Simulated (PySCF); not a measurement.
# NMR shielding calculation, with input and output: C₇H₈N₂

C₇H₈N₂, computed with GIAO CAM-B3LYP/pcSseg-1 NMR shielding, non-relativistic, IEF-PCM dichloromethane (PySCF 2.14.0).

The geometry comes from this level: GFN1-xTB. Figures and captions count atoms from 1; the log counts them from 0 in places.

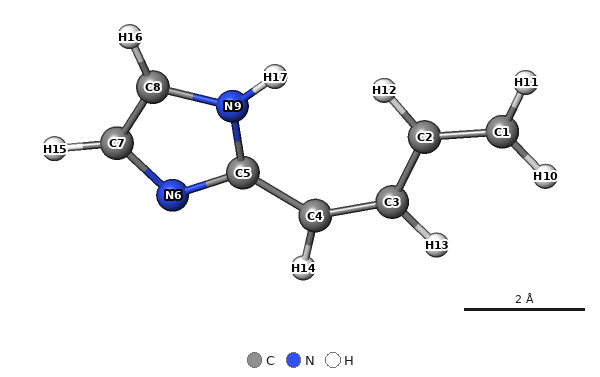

Figure 1. The input geometry (ball-and-stick view, seen at a tilt; atoms are numbered from 1 in the order of the input). Bond lengths as drawn: C–C 1.34 to 1.44 Å, C–H 1.08 to 1.09 Å, C–N 1.33 to 1.37 Å and H–N 1.01 Å.

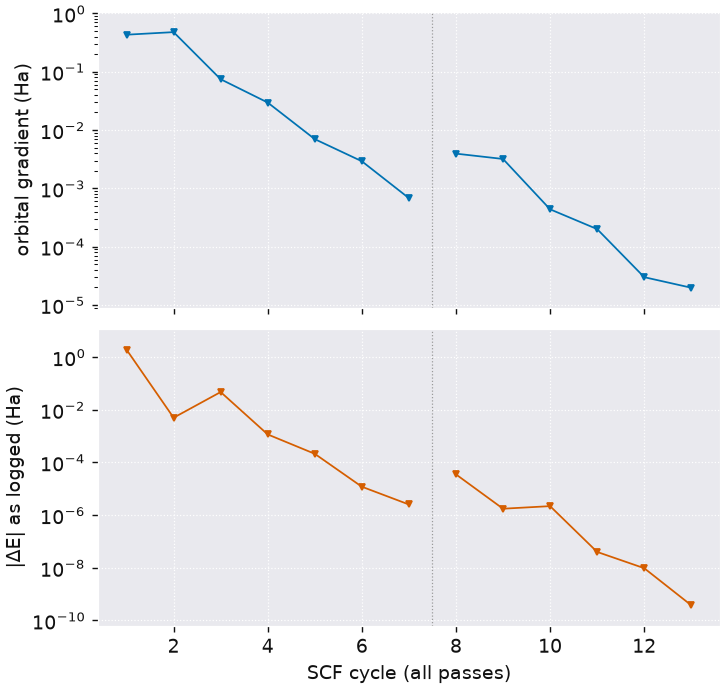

Figure 2. Convergence of the self-consistent field: orbital gradient and size of the energy change against the SCF cycle. The dotted line marks the change from a coarse to the final integration grid. The first 7 cycles use a coarse grid, the final grid takes over at cycle 8, and the field converges after 13 cycles in all.

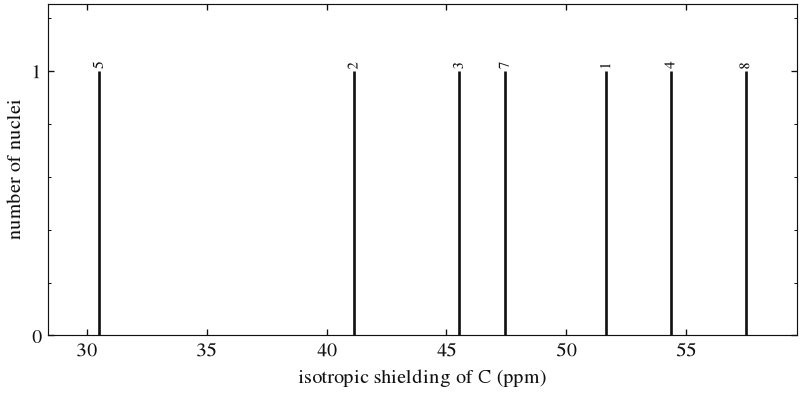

Figure 3. Isotropic shieldings of the carbon nuclei in this fixed geometry, labelled by atom number; shielding grows to the right, so chemical shift grows to the left. The least shielded is C5 (30.5 ppm), the most shielded C8 (57.5 ppm).

The input that produced these results follows, with the program's output.

Input file:
```
{"job": {"xc": "CAM-B3LYP", "basis": "pcSseg-1", "solvent": "dichloromethane", "kind": "nmr", "pop": false}, "charge": 0, "multiplicity": 1}
C     -3.275297     0.727430    -0.153704
C     -1.975673     0.418710    -0.172864
C     -1.461615    -0.760102    -0.829987
C     -0.180081    -1.166754    -0.952557
C      1.049593    -0.579101    -0.509214
N      2.218886    -1.180010    -0.699652
C      3.171789    -0.372185    -0.179287
C      2.590881     0.752571     0.342041
N      1.251520     0.610630     0.129054
H     -4.019328     0.109926    -0.639796
H     -3.645015     1.611507     0.346745
H     -1.275010     1.076267     0.333603
H     -2.222617    -1.396867    -1.275949
H     -0.001423    -2.103307    -1.474755
H      4.215200    -0.638891    -0.207585
H      3.000585     1.619607     0.833109
H      0.550607     1.282598     0.389734
```

The first line tells a small driver script what to run in PySCF; the rest is the geometry in Å.

Launch command:
```bash
OMP_NUM_THREADS=1 python <driver script> task.json out
```

The program's output:
```
coarse grid: 14688 points
cycle   1  E = -380.6653506964  dE =  1.916e+00  |g| = 4.316e-01  |ddm| = 3.954e+00
cycle   2  E = -380.6703350974  dE = -4.984e-03  |g| = 4.778e-01  |ddm| = 8.550e-01
cycle   3  E = -380.7174684316  dE = -4.713e-02  |g| = 7.439e-02  |ddm| = 3.782e-01
cycle   4  E = -380.7186242909  dE = -1.156e-03  |g| = 2.962e-02  |ddm| = 7.811e-02
cycle   5  E = -380.7188364307  dE = -2.121e-04  |g| = 6.987e-03  |ddm| = 3.192e-02
cycle   6  E = -380.7188483750  dE = -1.194e-05  |g| = 2.917e-03  |ddm| = 8.503e-03
cycle   7  E = -380.7188509000  dE = -2.525e-06  |g| = 6.802e-04  |ddm| = 3.188e-03
final grid: 143416 points
cycle   8  E = -380.7913645815  dE = -3.518e-05  |g| = 3.941e-03  |ddm| = 2.319e-02
cycle   9  E = -380.7913663264  dE = -1.745e-06  |g| = 3.193e-03  |ddm| = 6.302e-03
cycle  10  E = -380.7913685125  dE = -2.186e-06  |g| = 4.376e-04  |ddm| = 2.252e-03
cycle  11  E = -380.7913685524  dE = -3.988e-08  |g| = 2.003e-04  |ddm| = 3.979e-04
cycle  12  E = -380.7913685620  dE = -9.615e-09  |g| = 3.001e-05  |ddm| = 1.860e-04
cycle  13  E = -380.7913685624  dE = -3.757e-10  |g| = 1.977e-05  |ddm| = 4.974e-05
converged SCF energy = -380.7913685624

GIAO shielding tensors (ppm)
atom      isotropic    diamagn.    paramagn.     s11        s22        s33       span
  0 C       51.667     250.954    -199.287    -62.207     58.668    158.541    220.747
  1 C       41.134     257.043    -215.910    -81.016     43.932    160.486    241.503
  2 C       45.530     254.722    -209.192    -58.202     52.663    142.128    200.331
  3 C       54.346     250.174    -195.828    -47.511     66.120    144.429    191.941
  4 C       30.521     251.663    -221.142    -32.636     18.549    105.649    138.285
  5 N      -48.107     337.119    -385.226   -263.828   -104.146    223.652    487.480
  6 C       47.443     257.798    -210.355    -38.293     48.853    131.769    170.062
  7 C       57.469     250.352    -192.884    -27.388     60.928    138.865    166.252
  8 N       78.512     328.334    -249.822    -18.232     77.678    176.090    194.322
  9 H       25.746      29.535      -3.790     22.810     25.073     29.354      6.545
 10 H       25.813      29.391      -3.579     23.291     24.699     29.448      6.157
 11 H       24.377      35.693     -11.315     20.695     21.907     30.530      9.834
 12 H       25.175      31.183      -6.008     22.679     23.890     28.956      6.277
 13 H       25.005      29.862      -4.857     20.917     24.890     29.207      8.290
 14 H       24.312      30.053      -5.741     21.650     25.012     26.275      4.625
 15 H       24.262      29.304      -5.042     21.453     25.131     26.203      4.750
 16 H       22.167      35.451     -13.283     14.761     24.177     27.564     12.803
```

Summary:

```json
{"quantity": "outcome", "value": "converged"}
{"quantity": "total energy", "value": "−380.791369 hartree"}
{"quantity": "HOMO", "value": "−7.16 eV"}
{"quantity": "LUMO", "value": "−0.44 eV"}
{"quantity": "dipole moment", "value": "4.90 D"}
{"quantity": "isotropic shielding, C", "value": "30.5 to 57.5 ppm"}
{"quantity": "isotropic shielding, N", "value": "−48.1 to 78.5 ppm"}
{"quantity": "isotropic shielding, H", "value": "22.2 to 25.8 ppm"}
{"quantity": "hardware", "value": "1 CPU thread, shared host"}
{"quantity": "wall time", "value": "31 s"}
{"quantity": "peak memory", "value": "1.2 GiB"}
```

Hardware used: one thread of Intel Xeon Platinum 8581C. The machine was shared with other jobs.
